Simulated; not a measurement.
# YbS: single-point calculation

- system: YbS (Pm, 4 atoms in the cell)
- method: DFT PBE, scalar-relativistic, plane waves, PAW, no spin polarisation

The structure was built on a prototype by a generator; it need not be a known phase. It belongs to a series of runs on one base structure; here: atom 3 (S) moved 0.05 A along x. Figures and captions count atoms from 1; the log counts them from 0 in places.

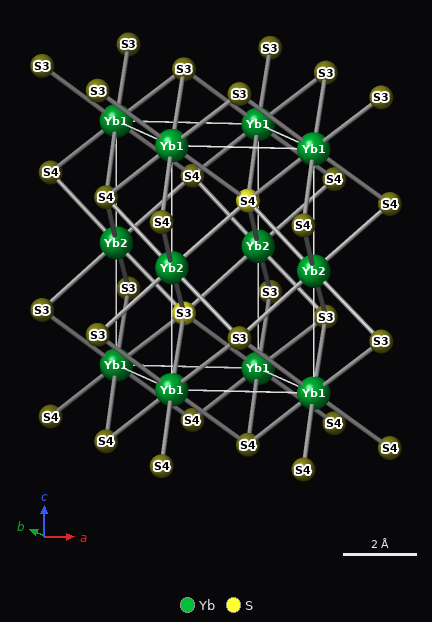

Fig. 1: The input geometry (ball-and-stick view of the cell of the calculation, seen slightly off an axis; neighbours outside the cell are drawn fainter; atoms are numbered from 1 in the order of the input). An atom can appear more than once, as a periodic image.

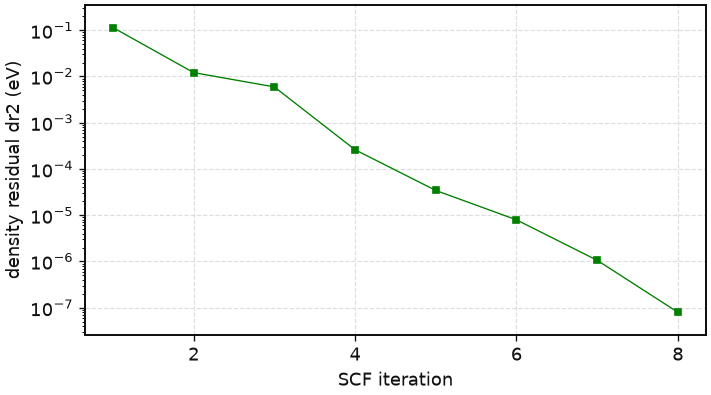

Fig. 2: Convergence of the self-consistent field: density residual dr2 against the SCF iteration. The residual falls at every step.

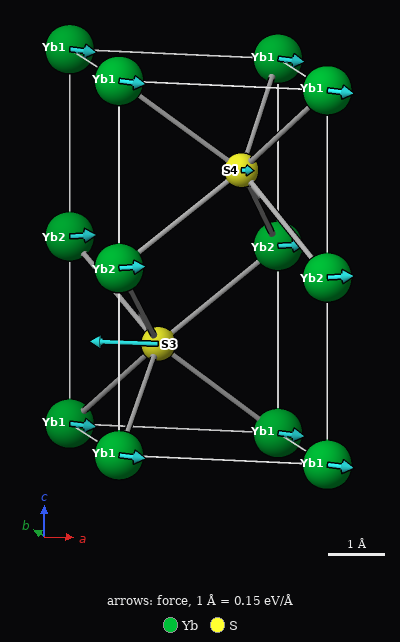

Fig. 3: Forces on the atoms as teal arrows (ball-and-stick view of the cell of the calculation, seen slightly off an axis; atoms are numbered from 1 in the order of the input). The largest act on S3 (0.20 eV/Å); Yb1, Yb2 (0.08 eV/Å). The geometry is not a stationary point of this energy.

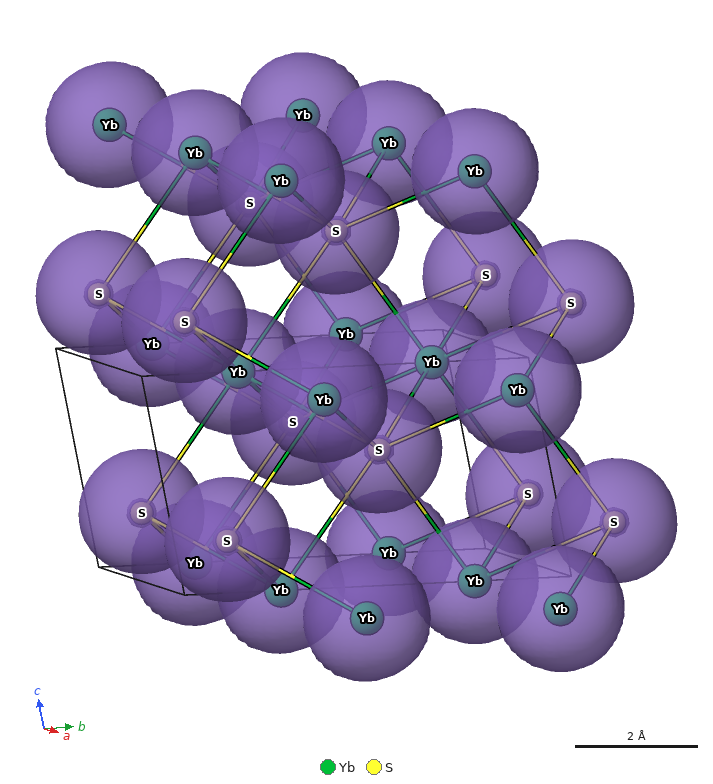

Fig. 4: Isosurface of the valence charge density (pseudo) at 0.5 e/Å³ (purple), seen slightly off an axis. Sticks mark near contacts. The outline is the cell set on symmetry axes. At this value the density breaks into separate islands; it holds about 80 % of the electrons treated as valence (semicore included). It is pinched off along the Yb–S (2.80 Å) and Yb–S (2.87 Å) contacts. On the grid the lowest density along these lines, outside the cores, is 0.25 e/Å³ (Yb–S, 2.80 Å) and 0.22 e/Å³ (Yb–S, 2.87 Å). Core electrons are frozen (PAW), so the fields are smoothed inside the atomic spheres.

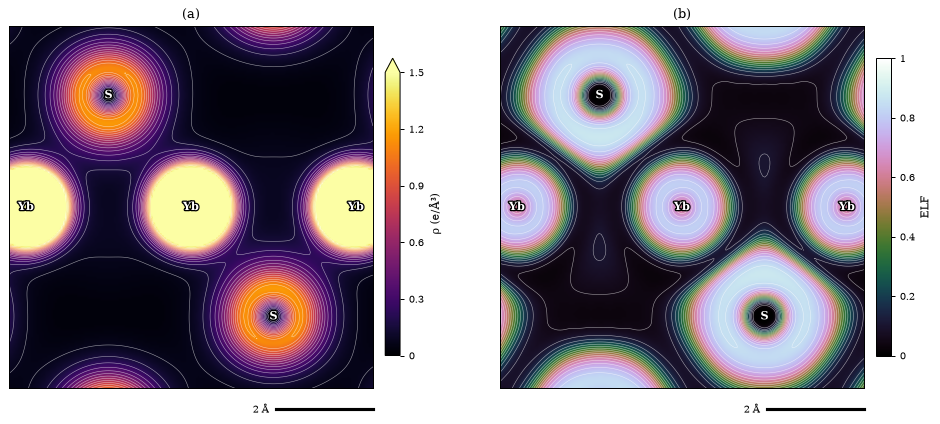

Fig. 5: (a) valence electron density; (b) electron localisation function on the (101) plane of the conventional cell. Yb–S (2.87 Å): ρ is about 0.22 e/Å³ halfway; the ELF is about 0.20 at the midpoint; a polar contact without a shared pair, in a metal. Away from the nuclei the density in this plane falls to 0.03 e/Å³ at its lowest. The strong features right at Yb lie inside the PAW spheres (semicore, d or f shells) and say nothing about bonding.

These pictures come from the run below.

The input:
```yaml
crystal:
  lattice:
    - [3.9159591462, 0.0, 0.0]
    - [-1.9579795731, 3.3913201008, 0.0]
    - [0.0, 0.0, 6.8100233667]
  atoms:
    - { symbol: Yb, position: [0.0, 0.0, 0.0] }
    - { symbol: Yb, position: [0.0, 0.0, 0.5] }
    - { symbol: S, position: [0.3461015973, 0.6666666667, 0.25] }
    - { symbol: S, position: [0.6666666667, 0.3333333333, 0.75] }
basis:
  ecutwfc: 420
  ecutrho_ratio: 4
kpoints:
  mp_grid: { grid: [10, 10, 6] }
hamiltonian:
  xc: pbe
scf:
  occupations: { method: gaussian, width: 0.05 }
output:
  forces: true
  stress: true
  eigenvalues: true
  write_density: true
  write_potential: true
  elf: true
  volumetric_format: npy
```

Run as:
```bash
dft run input.yaml --threads 2 --pin off --max-ram 2662MiB --backend cpu --events-out ev --progress --plain --runs-dir out
```

The program's output:
```
Engine: dft, aarch64-unknown-linux-gnu
Pseudopotentials: kind: paw
Pseudopotential: Yb, paw, valence charge 24, recommended cutoff 420 eV (normal), Yb.paw
Pseudopotential: S, paw, valence charge 6, recommended cutoff 420 eV (normal), S.paw
Functional definition: PBE
  parameter kappa = 0.804
  parameter beta = 0.06672455060314922
  exchange = pbe_x(kappa = kappa, mu = beta*pi^2/3)
  correlation = pbe_c(beta = beta)
Crystal: 4 atoms, lattice volume = 90.439 Å³
Basis set: ecut = 420 eV, 1823 PW (Γ), exchange–correlation on 54×54×96 points (8 copies of the dense FFT grid, shifted against one another)
Bands: 36, of which v1, the nominal top of the filled ones, is band 30 counted from 1 (29 counted from 0)
Symmetry: 2 space group operations
Space group: Pm (ITA 6), of the structure as read, at distance tolerance 4.5e-5 Å
k-points: 208 of 600 (time reversal used)
Non-local potential: Yb, projectors of the file, l = 0: 3, l = 1: 2, l = 2: 2, l = 3: 3
Non-local potential: S, projectors of the file, l = 0: 2, l = 1: 2, l = 2: 2
PAW form: soft (Blöchl's): semilocal exchange-correlation on the pseudo side does not see the compensation charge
PAW one-centre angular grid: Yb, 590 points (default); XC on 64 Gauss nodes
PAW one-centre angular grid: S, 110 points (default); XC on 64 Gauss nodes
Initial density: superposition of atomic densities (neutral atoms: chi_scale 0, normalization atom), corrected by the library's trained network
Initial wavefunctions: pseudopotential atomic-orbital guess
Functional: x = pbe(κ = 0.804, μ = 0.2195149727645171), c = pbe(β = 0.06672455060314922)
SCF iter   1: F=—  HF=-29402.121206 eV  |F-HF|=—  |Δ(HF+E_count)|=         —  Δρ=1.21e-2  dr2=1.14e-1  ethr=1.77e-3  ⟨swp⟩=6.5  Hψ=31100  notcnv=0  defer=7
preconditioner: auto → Kerker (q_TF=auto, 2.548 Å⁻¹)  [metal: Δε(μ)=0.023 eV  Ē_g=9.934 eV  σ=0.050 eV  W_gap=0.25  n_scr=22 (ndim 8)  ℏωp=29.2 eV  f_vac=0.007  D(μ)=0.83/eV (n_scr^D=2)]
SCF iter   2: F=—  HF=-29402.100478 eV  |F-HF|=—  |Δ(HF+E_count)|=   2.07e-2  Δρ=3.42e-3  dr2=1.21e-2  ethr=1.90e-4  ⟨swp⟩=2.3  Hψ=15743  notcnv=0  defer=278
SCF iter   3: F=—  HF=-29402.097987 eV  |F-HF|=—  |Δ(HF+E_count)|=   2.49e-3  Δρ=2.22e-3  dr2=5.93e-3  ethr=2.01e-5  ⟨swp⟩=1.1  Hψ=7195  notcnv=0  defer=278
SCF iter   4: F=—  HF=-29402.096170 eV  |F-HF|=—  |Δ(HF+E_count)|=   1.82e-3  Δρ=4.18e-4  dr2=2.60e-4  ethr=9.89e-6  ⟨swp⟩=2.0  Hψ=11551  notcnv=0  defer=278
SCF iter   5: F=—  HF=-29402.096313 eV  |F-HF|=—  |Δ(HF+E_count)|=   1.43e-4  Δρ=2.05e-4  dr2=3.43e-5  ethr=4.34e-7  ⟨swp⟩=2.3  Hψ=13093  notcnv=0  defer=278
SCF iter   6: F=—  HF=-29402.096381 eV  |F-HF|=—  |Δ(HF+E_count)|=   6.82e-5  Δρ=8.73e-5  dr2=7.94e-6  ethr=5.72e-8  ⟨swp⟩=2.3  Hψ=12798  notcnv=0  defer=278
SCF iter   7: F=—  HF=-29402.096380 eV  |F-HF|=—  |Δ(HF+E_count)|=   8.28e-7  Δρ=3.11e-5  dr2=1.06e-6  ethr=1.32e-8  ⟨swp⟩=2.0  Hψ=11418  notcnv=0  defer=278
SCF iter   8: F=-29402.096380 eV  HF=-29402.096380 eV  |F-HF|=2.22e-8  |Δ(HF+E_count)|=   1.85e-7  Δρ=7.90e-6  dr2=8.00e-8  ethr=1.67e-10  ⟨swp⟩=14.7  Hψ=72494  notcnv=0
SCF 1 converged in 8 iterations: F = -29402.096380 eV  dr2 = 8.00e-8
  greatest PAW one-centre occupation: 0.996 electrons in one spin orbital (limit 2), on the Yb atom at site 1 (counted from 0), in its partial waves of l = 0
SCF converged after 8 iterations
Free energy (F): -29402.096380 eV
Harris-Foulkes:  -29402.096380 eV  (|F-HF|=2.22e-8)
Internal energy: -29402.094475 eV  (E = F + TS)
E sigma→0 (E₀):  -29402.095427 eV
Entropy (-TS):   -0.001905 eV (-0.476 meV/atom)
Fermi energy:    12.268356 eV
--- Per-component energies (eV) ---
  E_band       = 130.583529
  E_kinetic    = 930.495739
  E_local      = -12769.945655  (includes V_loc(G=0)·N_el)
  E_nonlocal   = 1157.511623
  E_hartree    = 5589.396712
  E_xc         = -525.557257
  E_vxc        = -587.946806  (∫ρ·V_xc dr)
  E_paw        = -15909.778453  (= ΣΔE_a)
  E_vpaw       = 221.677640  (= ΣTr[D̂ρ^β])
  E_aug_tail   = 0.000009  (compensation charges beyond the density's cutoff)
  E_ewald      = -7874.217193
  E_smearing   = -0.001905  (= −TS)
  E_closure    = 0.000000  (closes the sum)
  Σ components = -29402.096380   (vs F -29402.096380, Δ=0.00e0)
--- Forces (eV/Å), atoms counted from 1 ---
  atom   1  Yb     0.07877947     0.00535217    -0.00721667
  atom   2  Yb     0.07877947     0.00535217     0.00721667
  atom   3  S     -0.19564986    -0.01113970     0.00000000
  atom   4  S      0.03810032     0.00043590    -0.00000000
  max |Σ_I F_I| component: 9.40e-6 eV/Å
--- Stress (GPa, compression-positive) ---
        0.029129       0.266621       0.000000
        0.266621       0.011576      -0.000000
        0.000000      -0.000000       0.057940
  P = ⅓ Tr σ = 0.0329 GPa (0.329 kbar)
--- Band table (eV; the first three rows and the last of 208) ---
  k-point 0: bands = ["-39.2378", "-39.2191", "-11.9964", "-11.6280", "-11.6269", "-11.5768", "-11.5745", "-11.4998", "-1.9370", "-0.9330", "6.0114", "8.4102", "8.4545", "9.1963", "9.4952", "9.5165", "11.9207", "11.9519", "11.9623", "11.9632", "12.0178", "12.0190", "12.0280", "12.0741", "12.0756", "12.1011", "12.1033", "12.2771", "12.2995", "12.3196", "12.3252", "13.4033", "14.2389", "14.2508", "14.3928", "14.4092"]
  k-point 1: bands = ["-39.2366", "-39.2204", "-11.9650", "-11.6246", "-11.6234", "-11.5803", "-11.5780", "-11.5350", "-1.8756", "-1.0088", "6.1760", "8.4692", "8.5122", "8.8553", "9.4039", "9.4269", "11.9242", "11.9567", "11.9673", "11.9681", "12.0191", "12.0240", "12.0250", "12.0643", "12.0657", "12.0706", "12.1013", "12.1032", "12.2663", "12.2676", "12.7712", "13.7328", "14.3478", "14.3623", "14.6277", "14.6397"]
  k-point 2: bands = ["-39.2332", "-39.2238", "-11.8780", "-11.6301", "-11.6152", "-11.6139", "-11.5896", "-11.5876", "-1.7049", "-1.2074", "6.6383", "8.1165", "8.6379", "8.6769", "9.1723", "9.1998", "11.9341", "11.9704", "11.9807", "11.9824", "11.9844", "12.0122", "12.0293", "12.0296", "12.0569", "12.0585", "12.1016", "12.1028", "12.1717", "12.1718", "13.4242", "14.5965", "14.6597", "14.6842", "14.9181", "15.1033"]
  k-point 207: bands = ["-39.2229", "-39.2229", "-11.8036", "-11.8025", "-11.7027", "-11.7020", "-11.6443", "-11.6438", "-1.0498", "-1.0493", "6.7676", "6.7856", "8.2752", "8.2754", "8.5598", "8.5936", "11.9425", "11.9440", "11.9698", "11.9704", "11.9975", "11.9980", "12.0261", "12.0290", "12.0478", "12.0490", "12.0943", "12.0949", "12.1106", "12.1120", "13.2625", "13.2847", "15.1975", "15.2101", "17.1745", "17.2510"]
```

Key numbers:

| quantity | value |
| --- | --- |
| outcome | converged |
| space group (tolerance 0.01 Å) | Pm (6) |
| electrons treated | 60 |
| free energy | −29402.0964 eV |
| Fermi energy | 12.268 eV |
| gap on the k-point mesh | none (metallic) |
| pressure | 0.03 GPa |
| largest force (length of the vector) | 0.196 eV/Å |
| hardware | 2 threads of Arm Neoverse V2, 24 GiB of memory available, shared host |
| wall time | 38 s (CPU time 75 s) |
| peak memory | 0.69 GiB |
